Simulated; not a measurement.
## Electronic structure of F₂H₄SSi₂ (SMILES F[SiH2][SiH](F)S) in real space

```yaml
atoms:
  - { symbol: F, position_ang: [-1.4210, 0.4047, 1.5067] }
  - { symbol: Si, position_ang: [0.1713, 0.3849, 1.2777] }
  - { symbol: Si, position_ang: [0.5293, -0.4728, -0.8781] }
  - { symbol: F, position_ang: [0.5573, -2.0745, -0.8168] }
  - { symbol: S, position_ang: [-1.0176, 0.2599, -2.1286] }
  - { symbol: H, position_ang: [0.6677, 1.7817, 1.3667] }
  - { symbol: H, position_ang: [0.7769, -0.4375, 2.3550] }
  - { symbol: H, position_ang: [1.7967, -0.0367, -1.5117] }
  - { symbol: H, position_ang: [-1.9723, 0.1440, -1.1881] }
```

Geometry: PBE0-D4/def2-TZVP.

Level of theory: RKS PBE0-D4/def2-TZVPP.

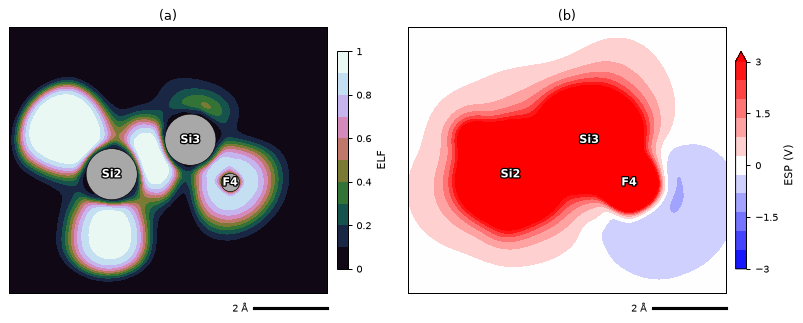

Figure 1. (a) ELF; (b) molecular electrostatic potential on the plane of atoms Si2, Si3 and F4. Grey discs cover the atomic cores in the ELF map.

Question: What do the fields say about this system?

Answer:
- The section cuts through Si and F sites.
- Si–F (1.60 Å): the ELF peaks at about 0.85 in the valence shell of F, 0.6 Å from its nucleus, and is about 0.35 at the midpoint.
- Si–Si (2.35 Å): the ELF peaks at about 1 between the atoms; localised, covalent bonding.
- The ELF also peaks beside F4, away from the bonds: lone-pair regions.
- In this plane, outside the dense part of the molecule, the potential is most negative (−0.9 V) near F4.

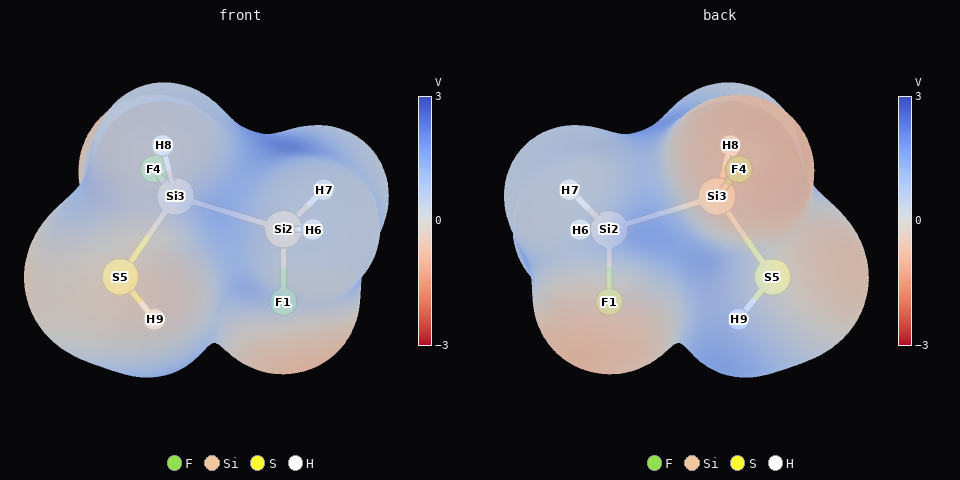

Figure 2. The molecular electrostatic potential painted on the density surface at 0.002 e/bohr³, seen from the front and from behind; the colour scale runs from red (negative) to blue (positive).

Question: Describe the electrostatic potential map.

Answer: The most negative region (about −0.8 V) lies over F4, the most positive (about +2.0 V) over Si2.

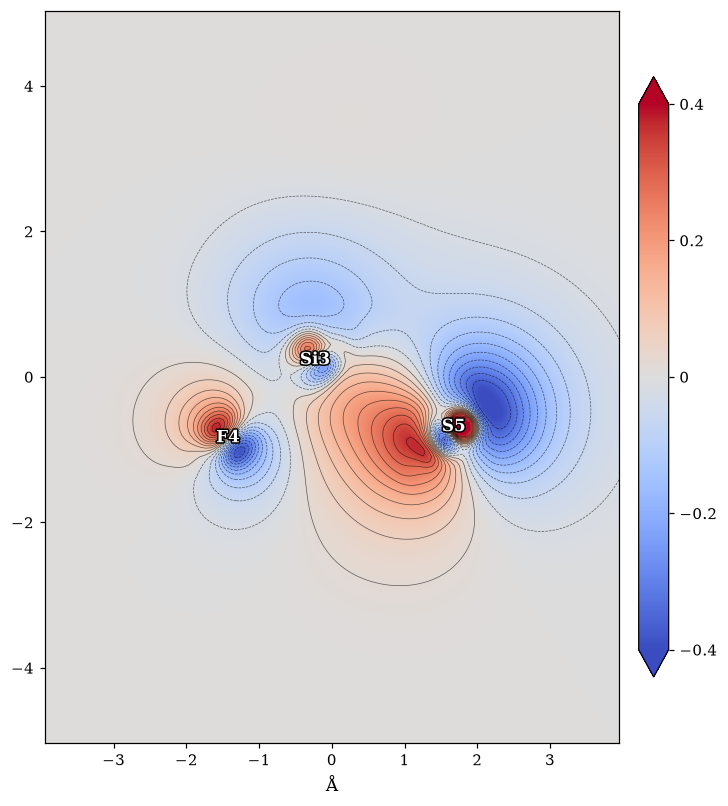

Figure 3. The HOMO−1 on the plane of atoms F4, Si3 and S5 (values in Å⁻³ᐟ²; the overall sign is arbitrary).

Question: Where does this orbital lie, and at what energy?

Answer: Its weight (Hirshfeld) is mainly on S5 (about 35 %), Si3 (about 25 %) and Si2 (about 20 %). Its energy is −8.57 eV.

Cost: a run of the PBE0-D4/def2-TZVPP single point behind this (9 atoms in its input) took 3.4 s of wall time on 4 threads of Arm Neoverse V1. Launch command: `dft run in.yaml --threads 4 --pin off --events-out ev --progress --plain --max-ram 10444MiB`. The host was shared, and the program was a development build.
